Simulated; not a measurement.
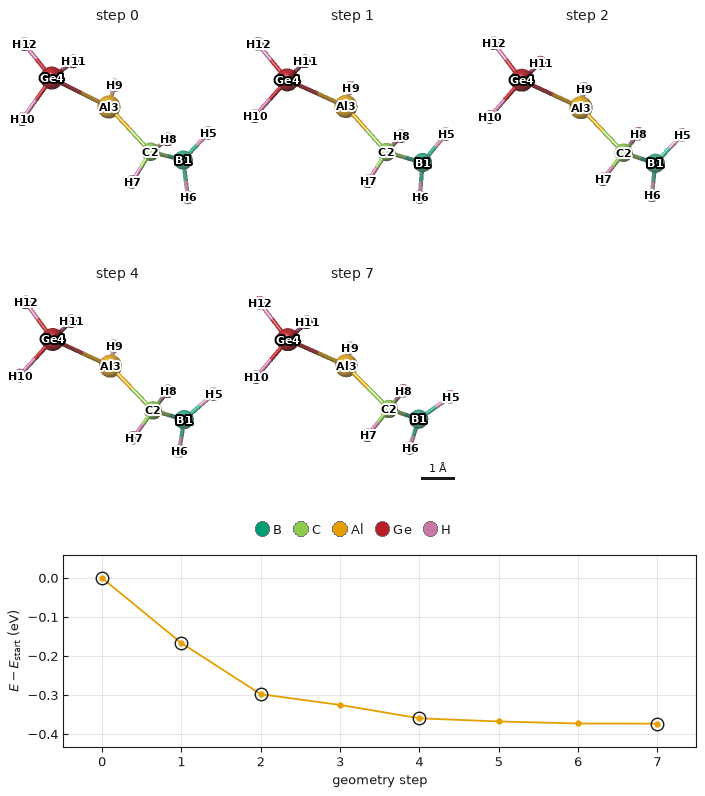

Frames of a relaxation of CH$_{8}$AlBGe, marked on the history of the run. Style: ball-and-stick. Shown from a free direction.

The run was meant to prepare an end point of a later path (torsion) calculation, from a guessed geometry; whether the relaxed structure still is that end point isn't judged here.

Level of theory: RKS B3LYP/def2-SVP. Settings: no spin polarisation; force threshold 0.015 eV/Å; at most 40 steps.

### Describe the path.

The energy falls by 0.373 eV in 7 geometry steps. Largest force component: 1.6 eV/Å at the start, 0.0082 eV/Å at the end. The largest move after the best rigid fit is that of H6, 0.55 Å. By element the largest moves are H 0.55 Å, Ge 0.13 Å, Al 0.12 Å, C 0.12 Å, B 0.05 Å. Near-neighbour distances that change, for instance: Al3–H9 1.657 → 1.587 Å, Ge4–H11 1.500 → 1.549 Å, Ge4–H10 1.590 → 1.550 Å, B1–C2 1.562 → 1.522 Å. Among the angles between lasting bonds that change: B1–C2–H8 109.7° → 117.4°, B1–C2–H7 110.1° → 117.7°, H11–Ge4–H12 114.2° → 107.0°. Among other motions, groups turn about B1–C2 by about 30°. The run took 12 s on 2 threads of AMD EPYC 9R45 96-Core Processor (Zen 5) (shared host), peak memory 0.3 GiB. From step 0 to 1: H6 moves most (0.19 Å), energy −0.166 eV. From step 1 to 2: H5 moves most (0.20 Å), energy −0.131 eV. From step 2 to 4: H6 moves most (0.11 Å), energy −0.062 eV. From step 4 to 7: H6 moves most (0.17 Å), energy −0.014 eV.
